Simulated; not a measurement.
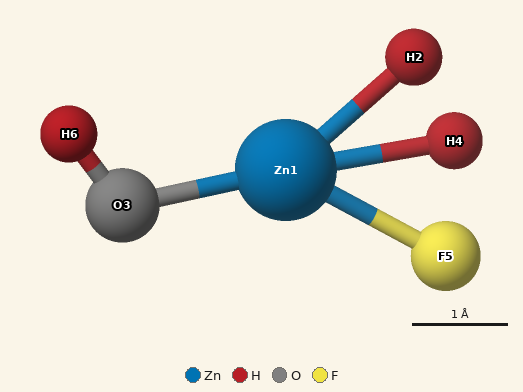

Figure 1. The input geometry (ball-and-stick view, seen at a tilt; atoms are numbered from 1 in the order of the input). Sticks mark near contacts.

# Run report: ZnH3OF, molecular dynamics (part 1 of 4)

ZnH3OF, computed with UKS CAM-B3LYP/def2-SVP.

It belongs to a series of runs on one base structure; here: dynamics from the highest image of the converged band. Figures and captions count atoms from 1; the log counts them from 0 in places.

The input:
```yaml
crystal:
  periodic: [false, false, false]
  atoms:
    - { symbol: Zn, position_ang: [0.027167, -0.131519, -0.097888] }
    - { symbol: H, position_ang: [-0.355922, 1.201006, 1.043077] }
    - { symbol: O, position_ang: [0.208737, -1.856847, -0.440293] }
    - { symbol: H, position_ang: [-0.134701, 1.647905, 0.183485] }
    - { symbol: F, position_ang: [0.198488, 1.583473, -0.996629] }
    - { symbol: H, position_ang: [0.056229, -2.443918, 0.308146] }
magnetization:
  spin_polarized: true
basis:
  gaussian: { orbitals: def2-SVP }
hamiltonian:
  xc: cam_b3lyp
md:
  timestep: 0.5
  n_steps: 200
  ensemble: nve
  temperature: 300.0
  initial_velocities: maxwell_boltzmann
  seed: 6315
```

Hardware: 2 threads of Arm Neoverse N1, 16 GiB of memory available, shared host.

Launch command:
```bash
dft run input.yaml --threads 2 --pin off --max-ram 3072MiB --backend cpu --events-out ev --progress --plain --runs-dir out
```

Output:
```
Engine: dft, aarch64-unknown-linux-gnu
Functional definition: CAM-B3LYP
  parameter alpha = 0.19
  parameter beta = 0.46
  parameter omega = 0.33/bohr
  parameter ac = 0.81
  exchange = (1 - alpha - beta)*b88_x + beta*b88_x_sr(omega) + alpha*exact_x + beta*exact_x_lr(omega)
  correlation = (1 - ac)*vwn5_c + ac*lyp_c
764 factors; integrals over basis functions are off by at most 3.9e-4 eV
178 factors; integrals over basis functions are off by at most 3.5e-6 eV
mean field evaluation 1: about -53215.4221 eV, gradient 4.7e1 eV
mean field evaluation 2: about -53202.3801 eV, gradient 7.7e1 eV
mean field evaluation 4: about -53222.6983 eV, gradient 3.9e0 eV
mean field evaluation 8: about -53222.7980 eV, gradient 6.5e-2 eV
mean field evaluation 16: about -53222.7980 eV, gradient 5.1e-5 eV
mean field -53222.79802433 eV, -1955.9017516858 hartree, gradient 5.1e-5 eV, S^2 0.000000; 0 other end points of the search recorded, 0 dependent functions left out
the calculation of the forces begins
reference -53222.79813676 eV, -1955.9017558175 hartree; 25, 25 occupied and 49, 49 virtual orbitals, 764 factors
md step     0: t =     0.00 fs  T =   300.0 K  F+E_penalty+E_count = -53222.79802433 eV  E_kin = 0.155112 eV  conserved = -53222.64291233 eV  (28 SCF iters)
these checks for a lower state are left out or cut short: starts, cluster_reference, orbital_swaps, neighbouring_geometries, increment
764 factors; integrals over basis functions are off by at most 3.8e-4 eV
178 factors; integrals over basis functions are off by at most 3.5e-6 eV
mean field -53222.79359459 eV, -1955.9015888961 hartree, gradient 1.7e-5 eV, S^2 0.000000; 0 other end points of the search recorded, 0 dependent functions left out
the calculation of the forces begins
reference -53222.79370731 eV, -1955.9015930384 hartree; 25, 25 occupied and 49, 49 virtual orbitals, 764 factors
md step     1: t =     0.50 fs  T =   291.7 K  F+E_penalty+E_count = -53222.79359459 eV  E_kin = 0.150807 eV  conserved = -53222.64278765 eV  (34 SCF iters)
[... from here on the SCF iterations and repeated set-up lines of each step are left out, up to the last step ...]
md step     2: t =     1.00 fs  T =   269.9 K  F+E_penalty+E_count = -53222.78204805 eV  E_kin = 0.139528 eV  conserved = -53222.64251987 eV  (34 SCF iters)
md step     3: t =     1.50 fs  T =   242.3 K  F+E_penalty+E_count = -53222.76753440 eV  E_kin = 0.125299 eV  conserved = -53222.64223550 eV  (34 SCF iters)
md step     4: t =     2.00 fs  T =   217.6 K  F+E_penalty+E_count = -53222.75454017 eV  E_kin = 0.112505 eV  conserved = -53222.64203505 eV  (28 SCF iters)
md step     5: t =     2.50 fs  T =   201.7 K  F+E_penalty+E_count = -53222.74625898 eV  E_kin = 0.104284 eV  conserved = -53222.64197542 eV  (27 SCF iters)
md step     6: t =     3.00 fs  T =   196.5 K  F+E_penalty+E_count = -53222.74364784 eV  E_kin = 0.101579 eV  conserved = -53222.64206897 eV  (27 SCF iters)
md step     7: t =     3.50 fs  T =   199.1 K  F+E_penalty+E_count = -53222.74523287 eV  E_kin = 0.102952 eV  conserved = -53222.64228133 eV  (27 SCF iters)
md step     8: t =     4.00 fs  T =   203.4 K  F+E_penalty+E_count = -53222.74770060 eV  E_kin = 0.105173 eV  conserved = -53222.64252727 eV  (34 SCF iters)
md step     9: t =     4.50 fs  T =   202.3 K  F+E_penalty+E_count = -53222.74729627 eV  E_kin = 0.104615 eV  conserved = -53222.64268172 eV  (34 SCF iters)
md step    10: t =     5.00 fs  T =   191.8 K  F+E_penalty+E_count = -53222.74178129 eV  E_kin = 0.099150 eV  conserved = -53222.64263113 eV  (34 SCF iters)
md step    11: t =     5.50 fs  T =   173.6 K  F+E_penalty+E_count = -53222.73210217 eV  E_kin = 0.089737 eV  conserved = -53222.64236536 eV  (34 SCF iters)
md step    12: t =     6.00 fs  T =   155.5 K  F+E_penalty+E_count = -53222.72241902 eV  E_kin = 0.080382 eV  conserved = -53222.64203705 eV  (27 SCF iters)
md step    13: t =     6.50 fs  T =   146.7 K  F+E_penalty+E_count = -53222.71771716 eV  E_kin = 0.075829 eV  conserved = -53222.64188793 eV  (27 SCF iters)
md step    14: t =     7.00 fs  T =   151.2 K  F+E_penalty+E_count = -53222.72021235 eV  E_kin = 0.078164 eV  conserved = -53222.64204840 eV  (27 SCF iters)
md step    15: t =     7.50 fs  T =   164.5 K  F+E_penalty+E_count = -53222.72745213 eV  E_kin = 0.085042 eV  conserved = -53222.64240984 eV  (28 SCF iters)
md step    16: t =     8.00 fs  T =   176.4 K  F+E_penalty+E_count = -53222.73391185 eV  E_kin = 0.091190 eV  conserved = -53222.64272216 eV  (28 SCF iters)
md step    17: t =     8.50 fs  T =   177.8 K  F+E_penalty+E_count = -53222.73470962 eV  E_kin = 0.091909 eV  conserved = -53222.64280053 eV  (34 SCF iters)
md step    18: t =     9.00 fs  T =   166.0 K  F+E_penalty+E_count = -53222.72845845 eV  E_kin = 0.085829 eV  conserved = -53222.64262940 eV  (29 SCF iters)
md step    19: t =     9.50 fs  T =   145.7 K  F+E_penalty+E_count = -53222.71763598 eV  E_kin = 0.075318 eV  conserved = -53222.64231805 eV  (28 SCF iters)
md step    20: t =    10.00 fs  T =   125.7 K  F+E_penalty+E_count = -53222.70699207 eV  E_kin = 0.064985 eV  conserved = -53222.64200733 eV  (28 SCF iters)
md step    21: t =    10.50 fs  T =   115.2 K  F+E_penalty+E_count = -53222.70135848 eV  E_kin = 0.059550 eV  conserved = -53222.64180853 eV  (28 SCF iters)
md step    22: t =    11.00 fs  T =   120.1 K  F+E_penalty+E_count = -53222.70385765 eV  E_kin = 0.062076 eV  conserved = -53222.64178200 eV  (29 SCF iters)
md step    23: t =    11.50 fs  T =   141.1 K  F+E_penalty+E_count = -53222.71490490 eV  E_kin = 0.072968 eV  conserved = -53222.64193702 eV  (28 SCF iters)
md step    24: t =    12.00 fs  T =   173.8 K  F+E_penalty+E_count = -53222.73206810 eV  E_kin = 0.089837 eV  conserved = -53222.64223102 eV  (34 SCF iters)
md step    25: t =    12.50 fs  T =   209.3 K  F+E_penalty+E_count = -53222.75079962 eV  E_kin = 0.108232 eV  conserved = -53222.64256762 eV  (34 SCF iters)
md step    26: t =    13.00 fs  T =   238.3 K  F+E_penalty+E_count = -53222.76602267 eV  E_kin = 0.123212 eV  conserved = -53222.64281074 eV  (34 SCF iters)
md step    27: t =    13.50 fs  T =   254.2 K  F+E_penalty+E_count = -53222.77427923 eV  E_kin = 0.131442 eV  conserved = -53222.64283710 eV  (32 SCF iters)
md step    28: t =    14.00 fs  T =   257.1 K  F+E_penalty+E_count = -53222.77557163 eV  E_kin = 0.132948 eV  conserved = -53222.64262343 eV  (32 SCF iters)
md step    29: t =    14.50 fs  T =   254.0 K  F+E_penalty+E_count = -53222.77360109 eV  E_kin = 0.131303 eV  conserved = -53222.64229845 eV  (33 SCF iters)
md step    30: t =    15.00 fs  T =   254.7 K  F+E_penalty+E_count = -53222.77373413 eV  E_kin = 0.131666 eV  conserved = -53222.64206769 eV  (33 SCF iters)
md step    31: t =    15.50 fs  T =   266.6 K  F+E_penalty+E_count = -53222.77988150 eV  E_kin = 0.137836 eV  conserved = -53222.64204529 eV  (32 SCF iters)
md step    32: t =    16.00 fs  T =   291.1 K  F+E_penalty+E_count = -53222.79271208 eV  E_kin = 0.150532 eV  conserved = -53222.64218043 eV  (33 SCF iters)
md step    33: t =    16.50 fs  T =   324.8 K  F+E_penalty+E_count = -53222.81027747 eV  E_kin = 0.167918 eV  conserved = -53222.64235898 eV  (35 SCF iters)
md step    34: t =    17.00 fs  T =   362.0 K  F+E_penalty+E_count = -53222.82970545 eV  E_kin = 0.187191 eV  conserved = -53222.64251403 eV  (34 SCF iters)
md step    35: t =    17.50 fs  T =   398.0 K  F+E_penalty+E_count = -53222.84837437 eV  E_kin = 0.205758 eV  conserved = -53222.64261597 eV  (34 SCF iters)
md step    36: t =    18.00 fs  T =   429.2 K  F+E_penalty+E_count = -53222.86452694 eV  E_kin = 0.221896 eV  conserved = -53222.64263141 eV  (35 SCF iters)
md step    37: t =    18.50 fs  T =   455.0 K  F+E_penalty+E_count = -53222.87780077 eV  E_kin = 0.235257 eV  conserved = -53222.64254397 eV  (29 SCF iters)
md step    38: t =    19.00 fs  T =   477.8 K  F+E_penalty+E_count = -53222.88942811 eV  E_kin = 0.247037 eV  conserved = -53222.64239083 eV  (29 SCF iters)
md step    39: t =    19.50 fs  T =   501.7 K  F+E_penalty+E_count = -53222.90164771 eV  E_kin = 0.259397 eV  conserved = -53222.64225105 eV  (29 SCF iters)
md step    40: t =    20.00 fs  T =   530.5 K  F+E_penalty+E_count = -53222.91650520 eV  E_kin = 0.274306 eV  conserved = -53222.64219910 eV  (29 SCF iters)
md step    41: t =    20.50 fs  T =   565.7 K  F+E_penalty+E_count = -53222.93473505 eV  E_kin = 0.292474 eV  conserved = -53222.64226107 eV  (29 SCF iters)
md step    42: t =    21.00 fs  T =   605.3 K  F+E_penalty+E_count = -53222.95538648 eV  E_kin = 0.312989 eV  conserved = -53222.64239758 eV  (35 SCF iters)
md step    43: t =    21.50 fs  T =   645.9 K  F+E_penalty+E_count = -53222.97645673 eV  E_kin = 0.333938 eV  conserved = -53222.64251905 eV  (35 SCF iters)
md step    44: t =    22.00 fs  T =   684.1 K  F+E_penalty+E_count = -53222.99624886 eV  E_kin = 0.353703 eV  conserved = -53222.64254572 eV  (35 SCF iters)
md step    45: t =    22.50 fs  T =   719.6 K  F+E_penalty+E_count = -53223.01454008 eV  E_kin = 0.372055 eV  conserved = -53222.64248484 eV  (35 SCF iters)
md step    46: t =    23.00 fs  T =   754.3 K  F+E_penalty+E_count = -53223.03243217 eV  E_kin = 0.389981 eV  conserved = -53222.64245107 eV  (35 SCF iters)
md step    47: t =    23.50 fs  T =   789.4 K  F+E_penalty+E_count = -53223.05069139 eV  E_kin = 0.408142 eV  conserved = -53222.64254936 eV  (33 SCF iters)
md step    48: t =    24.00 fs  T =   823.2 K  F+E_penalty+E_count = -53223.06831188 eV  E_kin = 0.425604 eV  conserved = -53222.64270768 eV  (33 SCF iters)
md step    49: t =    24.50 fs  T =   852.6 K  F+E_penalty+E_count = -53223.08355640 eV  E_kin = 0.440843 eV  conserved = -53222.64271320 eV  (34 SCF iters)
md step    50: t =    25.00 fs  T =   878.6 K  F+E_penalty+E_count = -53223.09679463 eV  E_kin = 0.454287 eV  conserved = -53222.64250737 eV  (35 SCF iters)
md step    51: t =    25.50 fs  T =   906.7 K  F+E_penalty+E_count = -53223.11111374 eV  E_kin = 0.468778 eV  conserved = -53222.64233573 eV  (35 SCF iters)
md step    52: t =    26.00 fs  T =   940.7 K  F+E_penalty+E_count = -53223.12884138 eV  E_kin = 0.486394 eV  conserved = -53222.64244778 eV  (35 SCF iters)
md step    53: t =    26.50 fs  T =   977.5 K  F+E_penalty+E_count = -53223.14815222 eV  E_kin = 0.505405 eV  conserved = -53222.64274712 eV  (35 SCF iters)
md step    54: t =    27.00 fs  T =  1008.7 K  F+E_penalty+E_count = -53223.16444614 eV  E_kin = 0.521519 eV  conserved = -53222.64292755 eV  (35 SCF iters)
md step    55: t =    27.50 fs  T =  1028.8 K  F+E_penalty+E_count = -53223.17475758 eV  E_kin = 0.531923 eV  conserved = -53222.64283455 eV  (30 SCF iters)
md step    56: t =    28.00 fs  T =  1039.7 K  F+E_penalty+E_count = -53223.18015181 eV  E_kin = 0.537583 eV  conserved = -53222.64256872 eV  (35 SCF iters)
md step    57: t =    28.50 fs  T =  1048.4 K  F+E_penalty+E_count = -53223.18441171 eV  E_kin = 0.542080 eV  conserved = -53222.64233151 eV  (35 SCF iters)
md step    58: t =    29.00 fs  T =  1061.4 K  F+E_penalty+E_count = -53223.19106375 eV  E_kin = 0.548799 eV  conserved = -53222.64226503 eV  (34 SCF iters)
md step    59: t =    29.50 fs  T =  1080.7 K  F+E_penalty+E_count = -53223.20115854 eV  E_kin = 0.558765 eV  conserved = -53222.64239344 eV  (35 SCF iters)
md step    60: t =    30.00 fs  T =  1102.8 K  F+E_penalty+E_count = -53223.21283539 eV  E_kin = 0.570197 eV  conserved = -53222.64263837 eV  (34 SCF iters)
md step    61: t =    30.50 fs  T =  1121.0 K  F+E_penalty+E_count = -53223.22248803 eV  E_kin = 0.579611 eV  conserved = -53222.64287662 eV  (34 SCF iters)
md step    62: t =    31.00 fs  T =  1128.8 K  F+E_penalty+E_count = -53223.22665177 eV  E_kin = 0.583642 eV  conserved = -53222.64300979 eV  (35 SCF iters)
md step    63: t =    31.50 fs  T =  1122.9 K  F+E_penalty+E_count = -53223.22355912 eV  E_kin = 0.580562 eV  conserved = -53222.64299722 eV  (35 SCF iters)
md step    64: t =    32.00 fs  T =  1104.4 K  F+E_penalty+E_count = -53223.21385836 eV  E_kin = 0.571035 eV  conserved = -53222.64282360 eV  (34 SCF iters)
md step    65: t =    32.50 fs  T =  1079.8 K  F+E_penalty+E_count = -53223.20080602 eV  E_kin = 0.558304 eV  conserved = -53222.64250252 eV  (34 SCF iters)
md step    66: t =    33.00 fs  T =  1059.0 K  F+E_penalty+E_count = -53223.18972512 eV  E_kin = 0.547526 eV  conserved = -53222.64219916 eV  (35 SCF iters)
md step    67: t =    33.50 fs  T =  1050.1 K  F+E_penalty+E_count = -53223.18518888 eV  E_kin = 0.542956 eV  conserved = -53222.64223303 eV  (35 SCF iters)
md step    68: t =    34.00 fs  T =  1051.7 K  F+E_penalty+E_count = -53223.18644563 eV  E_kin = 0.543746 eV  conserved = -53222.64269954 eV  (35 SCF iters)
md step    69: t =    34.50 fs  T =  1050.3 K  F+E_penalty+E_count = -53223.18629343 eV  E_kin = 0.543059 eV  conserved = -53222.64323459 eV  (35 SCF iters)
md step    70: t =    35.00 fs  T =  1031.0 K  F+E_penalty+E_count = -53223.17643802 eV  E_kin = 0.533057 eV  conserved = -53222.64338146 eV  (35 SCF iters)
md step    71: t =    35.50 fs  T =   988.7 K  F+E_penalty+E_count = -53223.15426135 eV  E_kin = 0.511221 eV  conserved = -53222.64304008 eV  (35 SCF iters)
md step    72: t =    36.00 fs  T =   932.5 K  F+E_penalty+E_count = -53223.12457242 eV  E_kin = 0.482114 eV  conserved = -53222.64245795 eV  (35 SCF iters)
md step    73: t =    36.50 fs  T =   878.3 K  F+E_penalty+E_count = -53223.09610154 eV  E_kin = 0.454142 eV  conserved = -53222.64195976 eV  (31 SCF iters)
md step    74: t =    37.00 fs  T =   840.8 K  F+E_penalty+E_count = -53223.07651519 eV  E_kin = 0.434751 eV  conserved = -53222.64176412 eV  (28 SCF iters)
md step    75: t =    37.50 fs  T =   825.8 K  F+E_penalty+E_count = -53223.06888736 eV  E_kin = 0.426950 eV  conserved = -53222.64193748 eV  (29 SCF iters)
md step    76: t =    38.00 fs  T =   828.1 K  F+E_penalty+E_count = -53223.07055790 eV  E_kin = 0.428151 eV  conserved = -53222.64240702 eV  (35 SCF iters)
md step    77: t =    38.50 fs  T =   834.2 K  F+E_penalty+E_count = -53223.07430889 eV  E_kin = 0.431334 eV  conserved = -53222.64297497 eV  (35 SCF iters)
md step    78: t =    39.00 fs  T =   828.2 K  F+E_penalty+E_count = -53223.07157675 eV  E_kin = 0.428226 eV  conserved = -53222.64335120 eV  (33 SCF iters)
md step    79: t =    39.50 fs  T =   800.3 K  F+E_penalty+E_count = -53223.05703998 eV  E_kin = 0.413788 eV  conserved = -53222.64325235 eV  (34 SCF iters)
md step    80: t =    40.00 fs  T =   754.8 K  F+E_penalty+E_count = -53223.03286350 eV  E_kin = 0.390264 eV  conserved = -53222.64259988 eV  (35 SCF iters)
md step    81: t =    40.50 fs  T =   711.4 K  F+E_penalty+E_count = -53223.00952552 eV  E_kin = 0.367799 eV  conserved = -53222.64172668 eV  (28 SCF iters)
md step    82: t =    41.00 fs  T =   694.6 K  F+E_penalty+E_count = -53223.00042335 eV  E_kin = 0.359129 eV  conserved = -53222.64129421 eV  (28 SCF iters)
md step    83: t =    41.50 fs  T =   716.1 K  F+E_penalty+E_count = -53223.01198130 eV  E_kin = 0.370251 eV  conserved = -53222.64173046 eV  (27 SCF iters)
md step    84: t =    42.00 fs  T =   763.7 K  F+E_penalty+E_count = -53223.03755816 eV  E_kin = 0.394842 eV  conserved = -53222.64271630 eV  (27 SCF iters)
md step    85: t =    42.50 fs  T =   809.9 K  F+E_penalty+E_count = -53223.06220712 eV  E_kin = 0.418743 eV  conserved = -53222.64346447 eV  (27 SCF iters)
md step    86: t =    43.00 fs  T =   832.8 K  F+E_penalty+E_count = -53223.07409618 eV  E_kin = 0.430581 eV  conserved = -53222.64351565 eV  (28 SCF iters)
md step    87: t =    43.50 fs  T =   829.3 K  F+E_penalty+E_count = -53223.07175896 eV  E_kin = 0.428782 eV  conserved = -53222.64297676 eV  (28 SCF iters)
md step    88: t =    44.00 fs  T =   813.7 K  F+E_penalty+E_count = -53223.06297126 eV  E_kin = 0.420726 eV  conserved = -53222.64224567 eV  (27 SCF iters)
md step    89: t =    44.50 fs  T =   806.8 K  F+E_penalty+E_count = -53223.05886081 eV  E_kin = 0.417170 eV  conserved = -53222.64169073 eV  (26 SCF iters)
md step    90: t =    45.00 fs  T =   825.0 K  F+E_penalty+E_count = -53223.06806573 eV  E_kin = 0.426539 eV  conserved = -53222.64152697 eV  (26 SCF iters)
md step    91: t =    45.50 fs  T =   872.9 K  F+E_penalty+E_count = -53223.09315351 eV  E_kin = 0.451339 eV  conserved = -53222.64181500 eV  (28 SCF iters)
md step    92: t =    46.00 fs  T =   942.1 K  F+E_penalty+E_count = -53223.12958047 eV  E_kin = 0.487108 eV  conserved = -53222.64247294 eV  (28 SCF iters)
md step    93: t =    46.50 fs  T =  1013.1 K  F+E_penalty+E_count = -53223.16708908 eV  E_kin = 0.523826 eV  conserved = -53222.64326350 eV  (35 SCF iters)
md step    94: t =    47.00 fs  T =  1063.5 K  F+E_penalty+E_count = -53223.19364807 eV  E_kin = 0.549849 eV  conserved = -53222.64379894 eV  (29 SCF iters)
md step    95: t =    47.50 fs  T =  1079.0 K  F+E_penalty+E_count = -53223.20158202 eV  E_kin = 0.557905 eV  conserved = -53222.64367702 eV  (33 SCF iters)
md step    96: t =    48.00 fs  T =  1065.0 K  F+E_penalty+E_count = -53223.19348969 eV  E_kin = 0.550670 eV  conserved = -53222.64281986 eV  (35 SCF iters)
md step    97: t =    48.50 fs  T =  1046.5 K  F+E_penalty+E_count = -53223.18286072 eV  E_kin = 0.541091 eV  conserved = -53222.64177001 eV  (34 SCF iters)
md step    98: t =    49.00 fs  T =  1052.5 K  F+E_penalty+E_count = -53223.18558320 eV  E_kin = 0.544185 eV  conserved = -53222.64139805 eV  (27 SCF iters)
md step    99: t =    49.50 fs  T =  1093.1 K  F+E_penalty+E_count = -53223.20721123 eV  E_kin = 0.565181 eV  conserved = -53222.64203031 eV  (26 SCF iters)
md step   100: t =    50.00 fs  T =  1151.1 K  F+E_penalty+E_count = -53223.23826694 eV  E_kin = 0.595176 eV  conserved = -53222.64309131 eV  (34 SCF iters)
md step   101: t =    50.50 fs  T =  1196.7 K  F+E_penalty+E_count = -53223.26249761 eV  E_kin = 0.618734 eV  conserved = -53222.64376401 eV  (34 SCF iters)
md step   102: t =    51.00 fs  T =  1209.5 K  F+E_penalty+E_count = -53223.26904414 eV  E_kin = 0.625337 eV  conserved = -53222.64370722 eV  (34 SCF iters)
md step   103: t =    51.50 fs  T =  1189.3 K  F+E_penalty+E_count = -53223.25804287 eV  E_kin = 0.614932 eV  conserved = -53222.64311052 eV  (35 SCF iters)
md step   104: t =    52.00 fs  T =  1152.4 K  F+E_penalty+E_count = -53223.23821146 eV  E_kin = 0.595844 eV  conserved = -53222.64236792 eV  (34 SCF iters)
md step   105: t =    52.50 fs  T =  1120.0 K  F+E_penalty+E_count = -53223.22089279 eV  E_kin = 0.579073 eV  conserved = -53222.64182022 eV  (27 SCF iters)
```

The CAM-B3LYP/def2-SVP dynamics run behind this (6 atoms in its input) needed 13 min of wall time on 2 threads of Arm Neoverse N1. The machine was shared, so the time is rough. The program was a development build.
